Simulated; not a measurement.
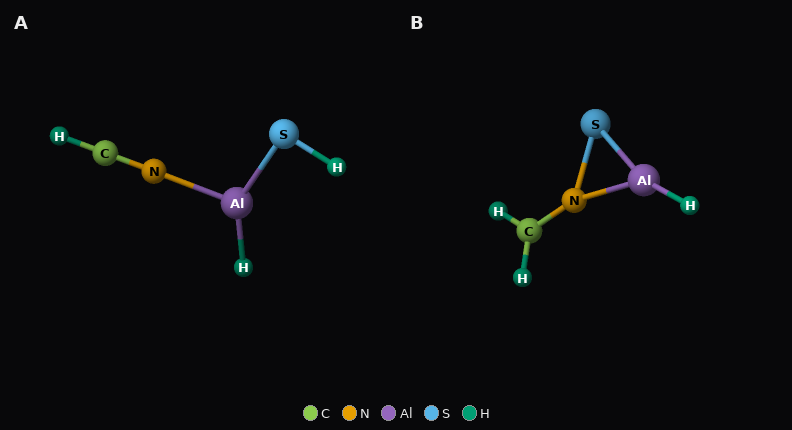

2 stationary structures of one formula. State: charge +1, singlet. Geometries: PBE0-D4/def2-TZVP. Electronic energies: RHF-CCSD(T) (frozen core)/def2-TZVPP, without zero-point energy. No frequency run is at hand to confirm each as a minimum. Each is one conformer, not always the lowest.

Which is lowest in energy, and by how much?

Answer. A is lowest (Cs); B lies 29.4 kcal/mol above it (Cs).

Give E(B) − E(A) in kcal/mol at these levels too: RHF-CCSD(T) (frozen core)/def2-TZVPP; PBE-D4/def2-TZVPP; ωB97M-V/def2-TZVPP; PBE0-D4/def2-TZVP; r2SCAN-D4/def2-TZVPP; PBE0-D4/def2-TZVPP; B3LYP-D4/def2-TZVPP.

| level | E(B) − E(A) (kcal/mol) |
| --- | --- |
| RHF-CCSD(T) (frozen core)/def2-TZVPP | +29.4 |
| PBE-D4/def2-TZVPP | +18.8 |
| ωB97M-V/def2-TZVPP | +26.3 |
| PBE0-D4/def2-TZVP | +20.9 |
| r2SCAN-D4/def2-TZVPP | +22.5 |
| PBE0-D4/def2-TZVPP | +21.1 |
| B3LYP-D4/def2-TZVPP | +24.7 |

Run times: 14 timed runs behind this (inputs of 7 atoms) took 1.8 to 40 s of wall time each (median 4.2 s), on 2 threads of Arm Neoverse V2. The hosts were shared with other jobs. The program was a development build.
